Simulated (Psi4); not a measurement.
# Single-point calculation of SiNH₄O

- system: SiNH₄O, multiplicity 2, SMILES N[SiH]O
- method: BP86/def2-SVP, UKS (Psi4 1.11)

The geometry comes from this level: PBE0-D4/def2-TZVP.

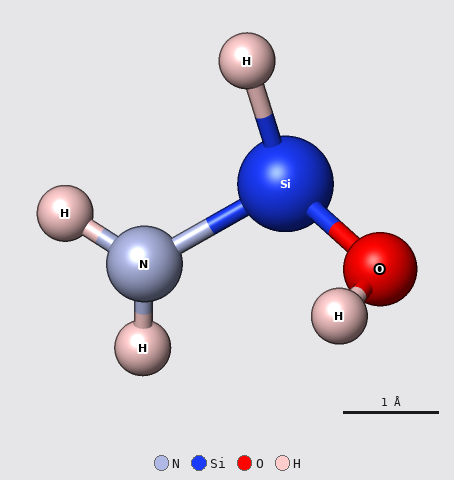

Fig. 1: The structure (ball-and-stick view, seen at a tilt). Bond lengths as drawn: H–N 1.01 Å, H–O 0.96 Å, H–Si 1.50 Å, N–Si 1.72 Å and O–Si 1.65 Å.

Input (h4nosi.py)
```python
import psi4

psi4.set_memory('1600 MB')
psi4.set_num_threads(1)
psi4.set_output_file('output.dat', False)

m = psi4.geometry("""
0 2
N     -0.694900     0.548300    -0.575200
Si     0.293100     0.159000     0.781300
O      1.622900    -0.672400     0.270300
H     -0.355900     1.168100    -1.294800
H     -1.685800     0.673200    -0.432900
H     -0.599100    -0.661900     1.664700
H      1.480900    -1.282400    -0.459000
symmetry c1
""")

options = {'reference': 'uks'}
psi4.set_options(options)

e = psi4.energy("bp86/def2-SVP")
print(f'total energy {e:.8f} hartree = {e * 27.211386:.5f} eV')
```

Command:
```bash
python h4nosi.py
```

What the program printed
```
Psi4 1.11 release

   => Loading Basis Set <=

    Name: DEF2-SVP
    Role: ORBITAL
    Keyword: BASIS

         ---------------------------------------------------------
                                   SCF
                              UKS Reference
                        1 Threads,   1525 MiB Core
         ---------------------------------------------------------

  ==> Geometry <==

    Molecular point group: c1
    Full point group: C1

    Geometry (in Angstrom), charge = 0, multiplicity = 2:

       Center              X                  Y                   Z               Mass
    ------------   -----------------  -----------------  -----------------  -----------------
         N           -1.069999038298     0.527859626059    -0.859060984054    14.003074004430
         SI          -0.081999038298     0.138559626059     0.497439015946    27.976926534650
         O            1.247800961702    -0.692840373941    -0.013560984054    15.994914619570
         H           -0.730999038298     1.147659626059    -1.578660984054     1.007825032230
         H           -2.060899038298     0.652759626059    -0.716760984054     1.007825032230
         H           -0.974199038298    -0.682340373941     1.380839015946     1.007825032230
         H            1.105800961702    -1.302840373941    -0.742860984054     1.007825032230

  Running in c1 symmetry.

  Rotational constants: A =      0.80838  B =      0.24625  C =      0.19927 [cm^-1]
  Rotational constants: A =  24234.56986  B =   7382.40498  C =   5974.09148 [MHz]
  Nuclear repulsion =  111.033668793337753

  Charge       = 0
  Multiplicity = 2
  Electrons    = 33
  Nalpha       = 17
  Nbeta        = 16

  ==> Algorithm <==

  SCF Algorithm Type is DF.
  DIIS enabled.
  MOM disabled.
  Fractional occupation disabled.
  Guess Type is SAD.
  Energy threshold   = 1.00e-06
  Density threshold  = 1.00e-06
  Integral threshold = 1.00e-12

  ==> Primary Basis <==

  Basis Set: DEF2-SVP
    Blend: DEF2-SVP
    Number of shells: 32
    Number of basis functions: 66
    Number of Cartesian functions: 69
    Spherical Harmonics?: true
    Max angular momentum: 2

  ==> DFT Potential <==

   => LibXC <=

    Version 7.1.2

   => Composite Functional: BP86 <=

    BP86 GGA Exchange-Correlation Functional

    Deriv               =              1
    GGA                 =           TRUE
    Meta                =          FALSE

    Exchange Hybrid     =          FALSE
    MP2 Hybrid          =          FALSE

   => Exchange Functionals <=

    1.0000     XC_GGA_X_B88

   => Correlation Functionals <=

    1.0000     XC_GGA_C_P86

   => LibXC Density Thresholds  <==

    XC_GGA_C_P86:  1.00E-15
    XC_GGA_X_B88:  1.00E-15

   => Molecular Quadrature <=

    Radial Scheme          =       TREUTLER
    Pruning Scheme         =           NONE
    Nuclear Scheme         =       TREUTLER

    Blocking Scheme        =         OCTREE
    BS radius alpha        =              1
    Pruning alpha          =              1
    Radial Points          =             75
    Spherical Points       =            302
    Total Points           =         152041
    Total Blocks           =           1193
    Max Points             =            256
    Max Functions          =             66
    Weights Tolerance      =       1.00E-15

   => Loading Basis Set <=

    Name: (DEF2-SVP AUX)
    Role: JKFIT
    Keyword: DF_BASIS_SCF

  ==> Integral Setup <==

  DFHelper Memory: AOs need 0.013 GiB; user supplied 0.874 GiB.
  SCF_SUBTYPE=INCORE selected. In-core MEM_DF algorithm will be used.
  Using in-core AOs.

  ==> MemDFJK: Density-Fitted J/K Matrices <==

    J tasked:                   Yes
    K tasked:                    No
    wK tasked:                   No
    Memory [MiB]:               894
    Algorithm:                 Core
    Schwarz Cutoff:           1E-12
    Mask sparsity (%):       0.2755
    Fitting Condition:        1E-10

   => Auxiliary Basis Set <=

  Basis Set: (DEF2-SVP AUX)
    Blend: DEF2-UNIVERSAL-JKFIT
    Number of shells: 112
    Number of basis functions: 354
    Number of Cartesian functions: 421
    Spherical Harmonics?: true
    Max angular momentum: 4

  Cached 100.0% of DFT collocation blocks in 0.244 [GiB].

  Minimum eigenvalue in the overlap matrix is 1.7074047820E-02.
  Reciprocal condition number of the overlap matrix is 3.6331040811E-03.
    Using symmetric orthogonalization.

  ==> Pre-Iterations <==

  SCF Guess: Superposition of Atomic Densities via on-the-fly atomic UHF (no occupation information).

   -------------------------
    Irrep   Nso     Nmo
   -------------------------
     A         66      66
   -------------------------
    Total      66      66
   -------------------------

  ==> Iterations <==

                           Total Energy        Delta E     RMS |[F,P]|

   @DF-UKS iter SAD:  -421.32021498255926   -4.21320e+02   0.00000e+00
   @DF-UKS iter   1:  -421.25754184856544    6.26731e-02   1.59181e-02 ADIIS/DIIS
   @DF-UKS iter   2:  -419.63909679864457    1.61845e+00   2.95394e-02 ADIIS/DIIS
   @DF-UKS iter   3:  -421.69550163530283   -2.05640e+00   2.59719e-03 ADIIS/DIIS
   @DF-UKS iter   4:  -421.70814880747645   -1.26472e-02   1.93894e-03 ADIIS/DIIS
   @DF-UKS iter   5:  -421.71522978433825   -7.08098e-03   9.46298e-04 ADIIS/DIIS
   @DF-UKS iter   6:  -421.71684966098951   -1.61988e-03   1.33386e-04 ADIIS/DIIS
   @DF-UKS iter   7:  -421.71689124459033   -4.15836e-05   2.81487e-05 DIIS
   @DF-UKS iter   8:  -421.71689374509816   -2.50051e-06   7.11306e-06 DIIS
   @DF-UKS iter   9:  -421.71689390400462   -1.58906e-07   1.63755e-06 DIIS
   @DF-UKS iter  10:  -421.71689391227267   -8.26805e-09   3.49459e-07 DIIS
  Energy and wave function converged.

  ==> Post-Iterations <==

   Electrons on quadrature grid:
      Nalpha   =   16.9999848716 ; deviation = -1.513e-05
      Nbeta    =   15.9999915764 ; deviation = -8.424e-06
      Ntotal   =   32.9999764480 ; deviation = -2.355e-05

   @Spin Contamination Metric:   1.289137671E-03
   @S^2 Expected:                7.500000000E-01
   @S^2 Observed:                7.512891377E-01
   @S   Expected:                5.000000000E-01
   @S   Observed:                5.000000000E-01

    Orbital Energies [Eh]
    ---------------------

    Alpha Occupied:

       1A    -65.464295     2A    -18.769077     3A    -14.003929
       4A     -5.073436     5A     -3.489331     6A     -3.488521
       7A     -3.486880     8A     -0.896057     9A     -0.772517
      10A     -0.497953    11A     -0.453364    12A     -0.427060
      13A     -0.338257    14A     -0.306567    15A     -0.271112
      16A     -0.249706    17A     -0.149375

    Alpha Virtual:

      18A      0.022343    19A      0.022854    20A      0.071471
      21A      0.095412    22A      0.103018    23A      0.126378
      24A      0.188723    25A      0.326342    26A      0.349359
      27A      0.400516    28A      0.414748    29A      0.454048
      30A      0.482149    31A      0.537854    32A      0.562151
      33A      0.590800    34A      0.655952    35A      0.702275
      36A      0.752685    37A      0.799683    38A      0.867159
      39A      0.882136    40A      0.916838    41A      0.973001
      42A      1.002853    43A      1.086434    44A      1.192254
      45A      1.238288    46A      1.395722    47A      1.482155
      48A      1.535741    49A      1.560630    50A      1.610500
      51A      1.669392    52A      1.810961    53A      2.003897
      54A      2.041152    55A      2.067950    56A      2.148975
      57A      2.500582    58A      2.511553    59A      2.621453
      60A      2.674809    61A      2.810671    62A      2.872206
      63A      2.997523    64A      3.044931    65A      3.211862
      66A      3.589581

    Beta Occupied:

       1A    -65.462038     2A    -18.767735     3A    -14.001298
       4A     -5.070603     5A     -3.486510     6A     -3.484789
       7A     -3.483103     8A     -0.893672     9A     -0.767280
      10A     -0.489473    11A     -0.450997    12A     -0.423037
      13A     -0.330170    14A     -0.301824    15A     -0.264367
      16A     -0.238254

    Beta Virtual:

      17A     -0.091086    18A      0.029323    19A      0.035086
      20A      0.083164    21A      0.104259    22A      0.114810
      23A      0.134950    24A      0.204115    25A      0.351181
      26A      0.364741    27A      0.416357    28A      0.430331
      29A      0.467804    30A      0.505157    31A      0.549722
      32A      0.592188    33A      0.605372    34A      0.661577
      35A      0.711344    36A      0.763140    37A      0.809305
      38A      0.876349    39A      0.887315    40A      0.923002
      41A      0.977847    42A      1.007215    43A      1.093098
      44A      1.196402    45A      1.242251    46A      1.400508
      47A      1.490505    48A      1.547167    49A      1.571288
      50A      1.616151    51A      1.671321    52A      1.812634
      53A      2.015241    54A      2.045034    55A      2.077114
      56A      2.154434    57A      2.509241    58A      2.519805
      59A      2.625278    60A      2.678547    61A      2.813761
      62A      2.875455    63A      3.001104    64A      3.048808
      65A      3.213811    66A      3.592941

    Final Occupation by Irrep:
              A
    DOCC [    16 ]
    SOCC [     1 ]
    NA   [    17 ]
    NB   [    16 ]

  @DF-UKS Final Energy:  -421.71689391227267

   => Energetics <=

    Nuclear Repulsion Energy =            111.0336687933377533
    One-Electron Energy =                -802.3602126641631003
    Two-Electron Energy =                 307.5961791537015984
    DFT Exchange-Correlation Energy =     -37.9865291951488686
    Empirical Dispersion Energy =           0.0000000000000000
    VV10 Nonlocal Energy =                  0.0000000000000000
    Total Energy =                       -421.7168939122726670

  UHF NO Occupations:
  HONO-2 :   15  A 1.9999101
  HONO-1 :   16  A 1.9995581
  HONO-0 :   17  A 1.0000000
  LUNO+0 :   18  A 0.0004419
  LUNO+1 :   19  A 0.0000899
  LUNO+2 :   20  A 0.0000471
  LUNO+3 :   21  A 0.0000384

Computation Completed

Properties will be evaluated at   0.000000,   0.000000,   0.000000 [a0]

Properties computed using the SCF density matrix

 Multipole Moments:

 ------------------------------------------------------------------------------------
     Multipole            Electronic (a.u.)      Nuclear  (a.u.)        Total (a.u.)
 ------------------------------------------------------------------------------------

 L = 1.  Multiply by 2.5417464519 to convert [e a0] to [Debye]
 Dipole X            :          1.8734994           -2.4866306           -0.6131312
 Dipole Y            :          0.3210169           -0.1750498            0.1459671
 Dipole Z            :          0.7577630           -1.5405283           -0.7827653
 Magnitude           :                                                    1.0049666

 ------------------------------------------------------------------------------------

	total time  =          6 seconds =       0.10 minutes
```

Standard output
```
total energy -421.71689391 hartree = -11475.50118 eV
```

Results in brief

| quantity | value |
| --- | --- |
| outcome | converged |
| total energy | −421.716894 hartree |
| basis functions | 66 |
| ⟨S²⟩ | 0.751 |
| dipole moment | 2.55 D |
| hardware | 1 thread of Intel Xeon @ 2.50GHz (Skylake/Cascade Lake), 176 GiB of memory available, shared host |
| wall time | 9 s |
| peak memory | 0.47 GiB |
